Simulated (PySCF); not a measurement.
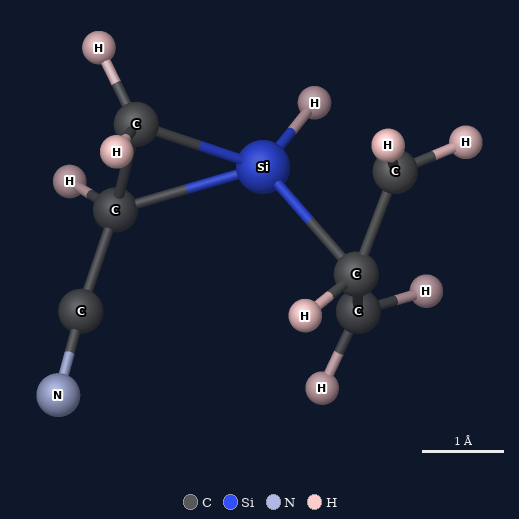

Fig. 1: The input geometry (ball-and-stick view, seen at a tilt). Bond lengths as drawn: C–C 1.40 to 1.57 Å, C–H 1.08 Å, C–N 1.15 Å, C–Si 1.88 to 2.07 Å and H–Si 1.44 Å.

C6H9NSi: saddle-point search

C6H9NSi, computed with PBE0-D3(BJ)/def2-SVP saddle search from the GFN2-xTB point and Hessian, gas phase (PySCF 2.14.0).

## Input file
```
{"job": {"xc": "PBE0", "basis": "def2-SVP", "kind": "refine"}, "charge": 0, "multiplicity": 1}
C      1.889247     0.064234     0.163298
C      0.988792     0.274978     1.218417
C      0.369711     1.522640     1.414688
Si    -0.093196     0.632321    -0.504894
C     -1.838664    -0.068973    -0.480492
C     -0.849367    -0.938417    -1.329679
C     -0.560559    -2.213101    -0.811500
N     -0.284630    -3.219959    -0.329987
H      2.564775     0.860073    -0.106060
H      2.276809    -0.929637     0.015357
H      0.572199    -0.592680     1.711675
H     -0.348934     1.615750     2.211446
H      0.948366     2.413199     1.230740
H      0.291803     1.746352    -1.333108
H     -2.634811     0.371051    -1.063505
H     -2.240964    -0.578944     0.386925
H     -1.050576    -0.958887    -2.393323
```

The first line tells a small driver script what to run in PySCF; the rest is the geometry in Å.

Machine: 1 CPU thread, shared host.

Launched with:
```bash
OMP_NUM_THREADS=1 python <driver script> task.json out
```

## The program's output
```
step      E/eV     max force
  0    -15711.98020   1.8383
  1    -15712.13608   0.7312
  2    -15712.16989   0.4108
  3    -15712.18257   0.1466
  4    -15712.18186   0.6166
  5    -15712.18302   0.3432
  6    -15712.18359   0.1060
  7    -15712.18375   0.2235
  8    -15712.18383   0.0830
  9    -15712.18390   0.1085
 10    -15712.18405   0.0238
 11    -15712.18409   0.1030
 12    -15712.18411   0.0152
```

## Trajectory as extended XYZ (Å, eV, eV/Å), 13 frames, from step=0 to step=12
```
17
Properties=species:S:1:pos:R:3:forces:R:3 step=0 energy=-15711.98020
C     1.8892    0.0642    0.1633    0.0000  -0.2880   0.4590
C     0.9888    0.2750    1.2184    0.3290   0.6840  -0.2430
C     0.3697    1.5226    1.4147    0.2210  -0.2510   0.3990
Si   -0.0932    0.6323   -0.5049   -1.0270  -1.2220   0.4980
C    -1.8387   -0.0690   -0.4805    0.9030   0.4540  -0.0270
C    -0.8494   -0.9384   -1.3297    0.0510   0.5870   0.0280
C    -0.5606   -2.2131   -0.8115   -0.0750   0.8290  -0.4960
N    -0.2846   -3.2200   -0.3300    0.4610  -1.5830   0.8130
H     2.5648    0.8601   -0.1061    0.1870   0.6010  -0.3780
H     2.2768   -0.9296    0.0154   -0.0100  -0.5900  -0.2630
H     0.5722   -0.5927    1.7117   -0.3760  -0.5690   0.1510
H    -0.3489    1.6157    2.2114   -0.5960  -0.0130   0.2260
H     0.9484    2.4132    1.2307    0.2870   0.5550  -0.3680
H     0.2918    1.7464   -1.3331    0.2330   0.5910  -0.3730
H    -2.6348    0.3711   -1.0635   -0.4250   0.3370  -0.3080
H    -2.2410   -0.5789    0.3869   -0.1310  -0.1730   0.4560
H    -1.0506   -0.9589   -2.3933   -0.0320   0.0500  -0.5730
17
Properties=species:S:1:pos:R:3:forces:R:3 step=1 energy=-15712.13608
C     1.8811    0.0254    0.1809    0.1410  -0.0530   0.1050
C     0.9943    0.2898    1.2341    0.0460   0.2210  -0.0440
C     0.3940    1.5486    1.4413    0.1470  -0.0540   0.1890
Si   -0.1217    0.6171   -0.4647   -0.4050  -0.5810   0.1820
C    -1.8480   -0.0782   -0.4820    0.4360   0.2090   0.0710
C    -0.8504   -0.9353   -1.3458    0.0030   0.2310  -0.0050
C    -0.5129   -2.2092   -0.8260   -0.0230   0.3070  -0.1660
N    -0.1863   -3.2022   -0.3268    0.2220  -0.5880   0.3200
H     2.5423    0.8153   -0.1775   -0.0290   0.1640  -0.1560
H     2.2076   -0.9953    0.0042   -0.0730  -0.2240  -0.0960
H     0.5502   -0.5759    1.7334   -0.1630  -0.2070   0.0440
H    -0.3495    1.6491    2.2245   -0.2740  -0.0150   0.0880
H     0.9618    2.4472    1.2086    0.0740   0.2040  -0.1920
H     0.2837    1.7512   -1.2909    0.0980   0.2560  -0.1560
H    -2.6318    0.4032   -1.0679   -0.1450   0.1670  -0.1130
H    -2.2745   -0.6037    0.3745   -0.0600  -0.0780   0.1820
H    -1.0398   -0.9471   -2.4200    0.0060   0.0400  -0.2520
17
Properties=species:S:1:pos:R:3:forces:R:3 step=2 energy=-15712.16989
C     1.8800    0.0051    0.1807    0.1270  -0.0640   0.0050
C     0.9955    0.2795    1.2323    0.0230   0.1640  -0.0280
C     0.3934    1.5402    1.4455    0.0820  -0.0500   0.1200
Si   -0.1310    0.6149   -0.4508   -0.2300  -0.3120   0.1360
C    -1.8513   -0.0688   -0.4792    0.2020   0.1180   0.0130
C    -0.8559   -0.9297   -1.3474    0.0160   0.0750   0.0290
C    -0.4824   -2.1900   -0.8075    0.1310  -0.1260   0.0720
N    -0.1068   -3.1601   -0.2832   -0.0200   0.0490  -0.0150
H     2.5258    0.7931   -0.2167   -0.0520   0.0560  -0.0540
H     2.1751   -1.0258   -0.0145   -0.0600  -0.0740  -0.0370
H     0.5436   -0.5877    1.7276   -0.0980  -0.1320   0.0270
H    -0.3640    1.6318    2.2210   -0.1420  -0.0050   0.0320
H     0.9479    2.4467    1.2004    0.0450   0.1100  -0.1120
H     0.2871    1.7539   -1.2759    0.0490   0.1430  -0.0980
H    -2.6166    0.4423   -1.0730   -0.0430   0.0620  -0.0340
H    -2.3028   -0.5975    0.3661   -0.0270  -0.0270   0.0910
H    -1.0375   -0.9479   -2.4254   -0.0030   0.0120  -0.1460
17
Properties=species:S:1:pos:R:3:forces:R:3 step=3 energy=-15712.18257
C     1.8657   -0.0274    0.1816    0.0150  -0.0640   0.0440
C     0.9886    0.2705    1.2337    0.0470   0.0310  -0.0370
C     0.3989    1.5409    1.4481    0.0190  -0.0230   0.0170
Si   -0.1467    0.6239   -0.4298   -0.0160  -0.0810   0.0270
C    -1.8506   -0.0702   -0.4705    0.0390   0.0020  -0.0170
C    -0.8484   -0.9164   -1.3521    0.0240  -0.0600   0.0720
C    -0.4262   -2.1593   -0.7966   -0.0940   0.0780  -0.0810
N    -0.0236   -3.1102   -0.2587    0.0500  -0.0100   0.0250
H     2.5008    0.7504   -0.2521   -0.0090   0.0170  -0.0040
H     2.1149   -1.0708   -0.0286   -0.0300   0.0580   0.0110
H     0.5190   -0.5931    1.7275   -0.0180  -0.0190   0.0030
H    -0.3689    1.6382    2.2158   -0.0280   0.0070   0.0120
H     0.9505    2.4465    1.1813    0.0160   0.0130  -0.0180
H     0.2773    1.7649   -1.2614    0.0090   0.0450  -0.0320
H    -2.5994    0.4654   -1.0670   -0.0190   0.0020  -0.0070
H    -2.3208   -0.6085    0.3613   -0.0010   0.0020   0.0130
H    -1.0309   -0.9449   -2.4326   -0.0040   0.0000  -0.0270
17
Properties=species:S:1:pos:R:3:forces:R:3 step=4 energy=-15712.18186
C     1.8613   -0.0447    0.2031   -0.0100   0.0450  -0.0370
C     0.9811    0.2735    1.2441   -0.0130   0.0580   0.0180
C     0.4011    1.5542    1.4378    0.0210  -0.0490   0.0200
Si   -0.1492    0.6192   -0.4231    0.0150   0.0050  -0.0050
C    -1.8493   -0.0788   -0.4595    0.0090   0.0060  -0.0450
C    -0.8565   -0.9135   -1.3611   -0.0220  -0.0220   0.0250
C    -0.4204   -2.1582   -0.8284    0.2900  -0.4640   0.2810
N     0.0272   -3.1001   -0.2976   -0.2610   0.4810  -0.2840
H     2.4921    0.7284   -0.2491   -0.0170  -0.0390   0.0300
H     2.0973   -1.0902    0.0003    0.0020  -0.0190  -0.0030
H     0.4997   -0.5798    1.7463    0.0070   0.0060  -0.0010
H    -0.3670    1.6719    2.2038    0.0020  -0.0020  -0.0090
H     0.9660    2.4490    1.1600    0.0010  -0.0040  -0.0030
H     0.2781    1.7542   -1.2660   -0.0010   0.0070  -0.0070
H    -2.6049    0.4639   -1.0411   -0.0140  -0.0050   0.0020
H    -2.3101   -0.6255    0.3716   -0.0040  -0.0080   0.0200
H    -1.0467   -0.9235   -2.4413   -0.0030   0.0040  -0.0020
17
Properties=species:S:1:pos:R:3:forces:R:3 step=5 energy=-15712.18302
C     1.8719   -0.0265    0.1852    0.0250   0.0360  -0.0220
C     0.9918    0.2686    1.2339   -0.0200  -0.0050   0.0160
C     0.3996    1.5373    1.4494    0.0010   0.0130   0.0020
Si   -0.1451    0.6177   -0.4290    0.0000   0.0070   0.0000
C    -1.8522   -0.0672   -0.4730   -0.0040   0.0050   0.0020
C    -0.8540   -0.9195   -1.3514   -0.0150  -0.0070  -0.0120
C    -0.4365   -2.1619   -0.7984    0.1460  -0.2650   0.1620
N    -0.0171   -3.1054   -0.2533   -0.1230   0.2630  -0.1580
H     2.4995    0.7571   -0.2514   -0.0150  -0.0220   0.0140
H     2.1235   -1.0665   -0.0267   -0.0060  -0.0210  -0.0030
H     0.5214   -0.5974    1.7248    0.0030   0.0030   0.0010
H    -0.3725    1.6347    2.2141    0.0040   0.0000  -0.0070
H     0.9497    2.4440    1.1796   -0.0050  -0.0110   0.0000
H     0.2769    1.7611   -1.2629    0.0040   0.0010  -0.0050
H    -2.6015    0.4687   -1.0694    0.0000  -0.0020   0.0040
H    -2.3231   -0.6011    0.3617    0.0030  -0.0020   0.0020
H    -1.0324   -0.9436   -2.4336    0.0010   0.0060   0.0050
17
Properties=species:S:1:pos:R:3:forces:R:3 step=6 energy=-15712.18359
C     1.8678   -0.0310    0.1889    0.0050  -0.0140   0.0100
C     0.9883    0.2703    1.2367    0.0080   0.0050  -0.0130
C     0.3997    1.5420    1.4458    0.0050   0.0070   0.0090
Si   -0.1464    0.6204   -0.4283   -0.0070  -0.0190   0.0050
C    -1.8512   -0.0706   -0.4685    0.0190  -0.0020   0.0000
C    -0.8525   -0.9165   -1.3531    0.0200  -0.0270   0.0270
C    -0.4259   -2.1592   -0.8046   -0.0720   0.0560  -0.0540
N    -0.0124   -3.1071   -0.2697    0.0440  -0.0330   0.0280
H     2.4986    0.7482   -0.2491   -0.0020   0.0000   0.0010
H     2.1158   -1.0736   -0.0194   -0.0120   0.0140   0.0010
H     0.5158   -0.5921    1.7312   -0.0050  -0.0030   0.0030
H    -0.3714    1.6453    2.2104   -0.0050   0.0020   0.0020
H     0.9538    2.4452    1.1735    0.0010  -0.0010  -0.0020
H     0.2770    1.7604   -1.2647    0.0070   0.0190  -0.0110
H    -2.6035    0.4649   -1.0609   -0.0080   0.0010  -0.0050
H    -2.3180   -0.6082    0.3659    0.0010  -0.0050   0.0070
H    -1.0354   -0.9383   -2.4342    0.0020  -0.0010  -0.0070
17
Properties=species:S:1:pos:R:3:forces:R:3 step=7 energy=-15712.18375
C     1.8666   -0.0342    0.1924    0.0030  -0.0450   0.0080
C     0.9840    0.2707    1.2356    0.0010  -0.0040   0.0080
C     0.3984    1.5449    1.4426   -0.0120  -0.0150   0.0030
Si   -0.1470    0.6242   -0.4302    0.0060  -0.0110   0.0200
C    -1.8493   -0.0716   -0.4651    0.0080   0.0100  -0.0140
C    -0.8525   -0.9160   -1.3527   -0.0240   0.0100  -0.0140
C    -0.4273   -2.1602   -0.8109    0.1070  -0.1670   0.1030
N    -0.0001   -3.1051   -0.2766   -0.0800   0.1570  -0.0940
H     2.5010    0.7420   -0.2442    0.0100   0.0160  -0.0120
H     2.1079   -1.0784   -0.0174   -0.0090   0.0250   0.0070
H     0.5067   -0.5899    1.7292    0.0000   0.0050  -0.0050
H    -0.3747    1.6500    2.2052    0.0030   0.0030  -0.0020
H     0.9568    2.4458    1.1734    0.0110   0.0150  -0.0060
H     0.2834    1.7615   -1.2689   -0.0060  -0.0020  -0.0030
H    -2.6083    0.4590   -1.0528   -0.0180   0.0040  -0.0110
H    -2.3077   -0.6089    0.3740    0.0010  -0.0060   0.0120
H    -1.0378   -0.9339   -2.4338   -0.0010   0.0070   0.0010
17
Properties=species:S:1:pos:R:3:forces:R:3 step=8 energy=-15712.18383
C     1.8665   -0.0340    0.1916    0.0220   0.0140  -0.0080
C     0.9877    0.2715    1.2378   -0.0010  -0.0020   0.0000
C     0.4006    1.5451    1.4448    0.0050   0.0010  -0.0070
Si   -0.1485    0.6221   -0.4256    0.0020  -0.0020  -0.0010
C    -1.8510   -0.0730   -0.4682   -0.0050   0.0030   0.0010
C    -0.8511   -0.9162   -1.3534   -0.0130   0.0070  -0.0070
C    -0.4273   -2.1600   -0.8091    0.0350  -0.0650   0.0380
N    -0.0069   -3.1058   -0.2735   -0.0200   0.0550  -0.0330
H     2.4978    0.7430   -0.2511   -0.0140  -0.0150   0.0120
H     2.1086   -1.0774   -0.0179   -0.0060   0.0010   0.0040
H     0.5132   -0.5888    1.7341   -0.0020  -0.0020   0.0010
H    -0.3687    1.6505    2.2108   -0.0050   0.0020   0.0030
H     0.9569    2.4468    1.1717   -0.0010  -0.0040   0.0000
H     0.2756    1.7622   -1.2635    0.0020  -0.0010  -0.0050
H    -2.6053    0.4614   -1.0595   -0.0050  -0.0030   0.0030
H    -2.3157   -0.6129    0.3663    0.0050   0.0030  -0.0010
H    -1.0324   -0.9347   -2.4352    0.0000   0.0060   0.0020
17
Properties=species:S:1:pos:R:3:forces:R:3 step=9 energy=-15712.18390
C     1.8671   -0.0344    0.1925   -0.0230  -0.0090   0.0140
C     0.9860    0.2706    1.2376    0.0040   0.0000  -0.0070
C     0.4003    1.5442    1.4446   -0.0010   0.0080  -0.0010
Si   -0.1469    0.6206   -0.4281   -0.0060   0.0080  -0.0080
C    -1.8515   -0.0710   -0.4674    0.0060  -0.0040   0.0090
C    -0.8542   -0.9163   -1.3529    0.0220  -0.0130   0.0090
C    -0.4246   -2.1596   -0.8093   -0.0550   0.0770  -0.0530
N    -0.0012   -3.1042   -0.2768    0.0380  -0.0620   0.0370
H     2.4987    0.7428   -0.2466    0.0120   0.0090  -0.0080
H     2.1089   -1.0778   -0.0161    0.0020  -0.0040  -0.0010
H     0.5105   -0.5901    1.7324   -0.0020   0.0010   0.0020
H    -0.3716    1.6510    2.2082    0.0030   0.0010  -0.0020
H     0.9569    2.4453    1.1701   -0.0020  -0.0040   0.0030
H     0.2784    1.7595   -1.2673    0.0020   0.0000   0.0030
H    -2.6092    0.4606   -1.0568    0.0000   0.0010   0.0000
H    -2.3122   -0.6087    0.3705    0.0000  -0.0040   0.0030
H    -1.0353   -0.9325   -2.4346   -0.0010  -0.0040  -0.0010
17
Properties=species:S:1:pos:R:3:forces:R:3 step=10 energy=-15712.18405
C     1.8647   -0.0367    0.1943    0.0020   0.0210  -0.0110
C     0.9820    0.2708    1.2371   -0.0070   0.0020   0.0050
C     0.3987    1.5457    1.4429   -0.0020  -0.0050   0.0050
Si   -0.1455    0.6226   -0.4318    0.0030  -0.0030   0.0070
C    -1.8492   -0.0707   -0.4647    0.0000  -0.0010  -0.0040
C    -0.8541   -0.9157   -1.3536   -0.0030   0.0020  -0.0010
C    -0.4237   -2.1593   -0.8131    0.0070   0.0030  -0.0020
N     0.0062   -3.1024   -0.2815   -0.0030  -0.0040  -0.0010
H     2.4999    0.7391   -0.2441   -0.0060  -0.0090   0.0070
H     2.1049   -1.0803   -0.0139    0.0020  -0.0150   0.0000
H     0.5027   -0.5890    1.7302    0.0010   0.0060   0.0010
H    -0.3753    1.6531    2.2043    0.0030   0.0020  -0.0040
H     0.9582    2.4456    1.1719    0.0060   0.0070  -0.0030
H     0.2849    1.7593   -1.2713   -0.0040   0.0000   0.0040
H    -2.6129    0.4565   -1.0502    0.0030  -0.0010   0.0010
H    -2.3022   -0.6076    0.3780    0.0000  -0.0040   0.0020
H    -1.0394   -0.9308   -2.4345   -0.0010  -0.0010  -0.0030
17
Properties=species:S:1:pos:R:3:forces:R:3 step=11 energy=-15712.18409
C     1.8640   -0.0387    0.1963   -0.0120  -0.0080   0.0080
C     0.9828    0.2727    1.2388    0.0000   0.0020   0.0000
C     0.4005    1.5493    1.4414    0.0020   0.0020   0.0030
Si   -0.1479    0.6234   -0.4277   -0.0020   0.0030  -0.0110
C    -1.8496   -0.0743   -0.4647   -0.0010  -0.0030   0.0050
C    -0.8525   -0.9146   -1.3553    0.0130  -0.0070   0.0100
C    -0.4217   -2.1594   -0.8170   -0.0420   0.0820  -0.0460
N     0.0045   -3.1038   -0.2864    0.0370  -0.0710   0.0360
H     2.4992    0.7345   -0.2453    0.0050   0.0050  -0.0040
H     2.0999   -1.0839   -0.0111    0.0030   0.0010   0.0020
H     0.5025   -0.5845    1.7349    0.0010  -0.0010   0.0020
H    -0.3708    1.6596    2.2051    0.0020   0.0010  -0.0020
H     0.9619    2.4481    1.1690   -0.0030  -0.0050  -0.0030
H     0.2799    1.7608   -1.2678    0.0000  -0.0030  -0.0010
H    -2.6135    0.4539   -1.0492    0.0010   0.0000   0.0040
H    -2.3023   -0.6157    0.3755   -0.0020   0.0020  -0.0020
H    -1.0367   -0.9275   -2.4365   -0.0010   0.0000  -0.0010
17
Properties=species:S:1:pos:R:3:forces:R:3 step=12 energy=-15712.18411
C     1.8644   -0.0378    0.1959    0.0000   0.0050   0.0010
C     0.9832    0.2723    1.2389    0.0010   0.0010  -0.0010
C     0.4000    1.5482    1.4419    0.0010   0.0020  -0.0020
Si   -0.1477    0.6231   -0.4282    0.0000  -0.0030   0.0030
C    -1.8500   -0.0734   -0.4647   -0.0020   0.0000  -0.0010
C    -0.8529   -0.9150   -1.3543   -0.0040   0.0050  -0.0030
C    -0.4237   -2.1599   -0.8163    0.0130  -0.0060   0.0050
N     0.0046   -3.1048   -0.2864   -0.0040   0.0030  -0.0050
H     2.4992    0.7365   -0.2451   -0.0020  -0.0020   0.0000
H     2.1027   -1.0823   -0.0112    0.0010  -0.0060   0.0010
H     0.5046   -0.5857    1.7354   -0.0020   0.0000   0.0010
H    -0.3711    1.6580    2.2057   -0.0020   0.0020   0.0000
H     0.9603    2.4472    1.1683    0.0000   0.0000  -0.0010
H     0.2806    1.7596   -1.2691   -0.0010   0.0000   0.0000
H    -2.6127    0.4555   -1.0503    0.0010  -0.0020   0.0030
H    -2.3046   -0.6136    0.3751    0.0020   0.0010   0.0000
H    -1.0368   -0.9280   -2.4356   -0.0010   0.0010   0.0000
```

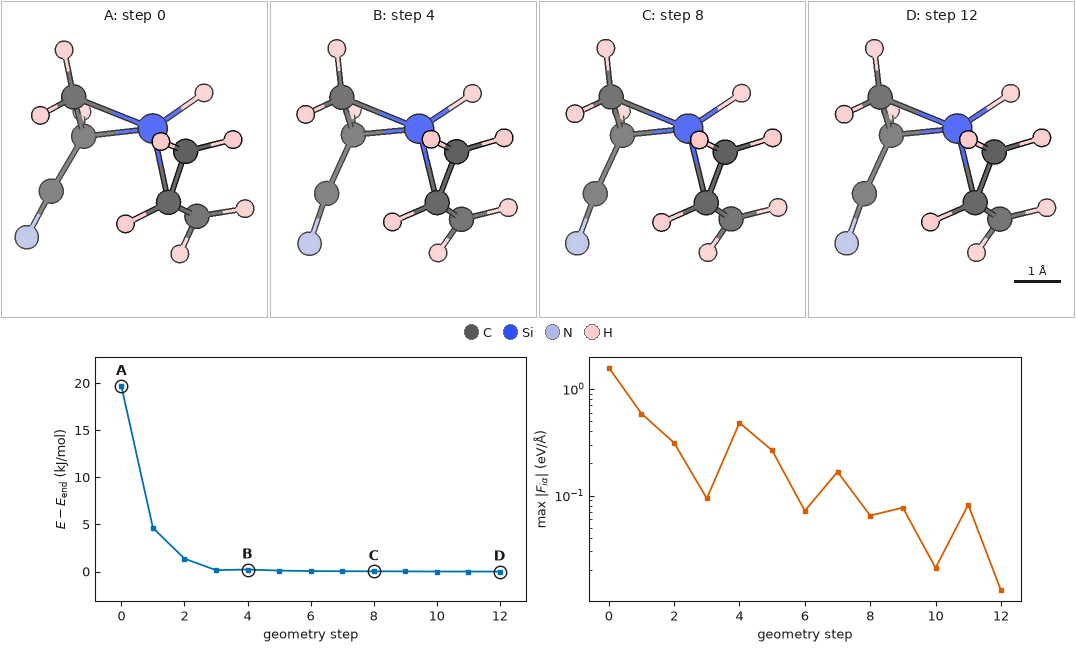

Fig. 2: Frames of the saddle-point search (ball-and-stick view, seen at a tilt) above the curves, on which the letters mark them (steps are counted from 0).

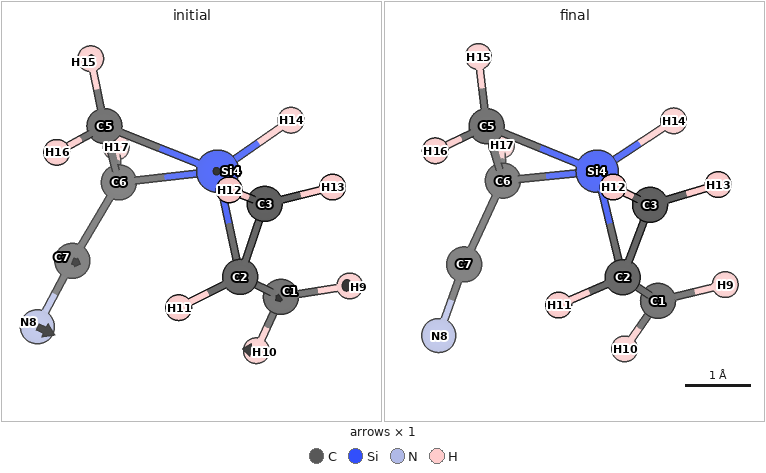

Fig. 3: Before (left) and after (right) the saddle-point search, at one scale (ball-and-stick view, seen at a tilt). The black arrows give the displacements, at true length. N8 moves most after the best rigid fit: 0.31 Å. Largest moves by element: N 0.31 Å, H 0.23 Å, C 0.15 Å, Si 0.09 Å. Among the contacts that change: Si4–C5 1.881 → 1.840 Å, Si4–H14 1.441 → 1.477 Å, C2–Si4 2.066 → 2.045 Å, C2–H11 1.082 → 1.101 Å. Among the angles that change: Si4–C6–C7 120.0° → 114.0°, Si4–C5–H15 121.7° → 118.1°, H9–C1–H10 114.9° → 118.3°. The energy falls by 19.7 kJ/mol in 12 geometry steps. The largest force component goes from 1.6 to 0.013 eV/Å. (Atoms are counted from 1 in the order of the input.)

## Key numbers

| quantity | value |
| --- | --- |
| outcome | converged |
| total energy | −577.412121 hartree |
| wall time | 4.2 min |
| peak memory | 0.65 GiB |

Hardware: one thread of Arm Neoverse V1. The machine was shared with other jobs.
